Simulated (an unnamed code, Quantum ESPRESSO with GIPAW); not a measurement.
# From a model of ZnSi₁₁O₂₃ glass to its ²⁹Si spectrum

The model of silicate glass has 35 atoms (ZnSi₁₁O₂₃). It was melted and quenched by classical molecular dynamics and then relaxed with PBE. GIPAW shieldings (PBE, Quantum ESPRESSO) of its 11 Si atoms became shifts by a line fitted to 11 measured values of crystals (zero: tetramethylsilane), with a scatter of 1.4 ppm. The spectrum is drawn for fast spinning at 18.8 T, each atom's line broadened by 4 ppm. The legend counts the atoms of each kind, Qⁿ having n bridging oxygens.

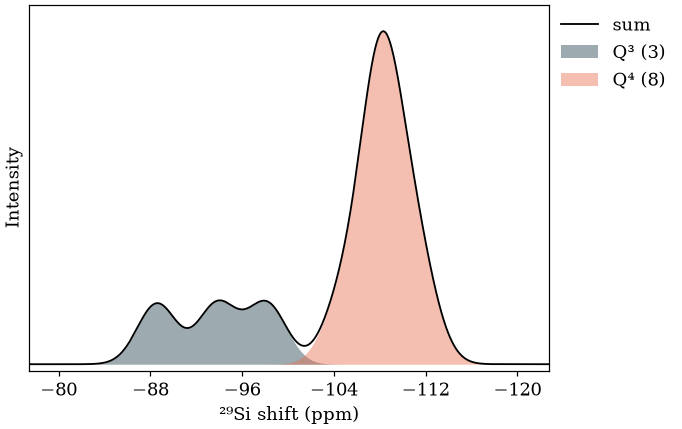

On average the isotropic shift is −93.5 ppm for Q³ and −108.4 ppm for Q⁴. Each atom has its own shift. A real glass has so many that they merge into a smooth band; with 11 atoms single humps mean little. With so few atoms and so fast a quench the model tells how the surroundings show in the spectrum, not how common each is in a real glass.

Unless a measurement is named, the values are calculated.

Wall times in the study that this comes from, which may hold more runs than are used here (PBE, ZnSi11O23, 35 atoms), on shared hosts:

| program | run | k-mesh | cutoff | hardware | wall time |
| --- | --- | --- | --- | --- | --- |
| unnamed code | cell relaxation | 2×2×2 | 420 eV | 8 threads of Arm Neoverse V2 | 51 s |
| unnamed code | SCF and fields at the nuclei | 2×2×2 | 420 eV | 8 threads of Arm Neoverse V2 | 8.4 s |

Each time is that of one step. Some steps read the files of earlier runs, which need not all be listed here.

[This study's Quantum ESPRESSO runs used a patched development version (8.0dev).]
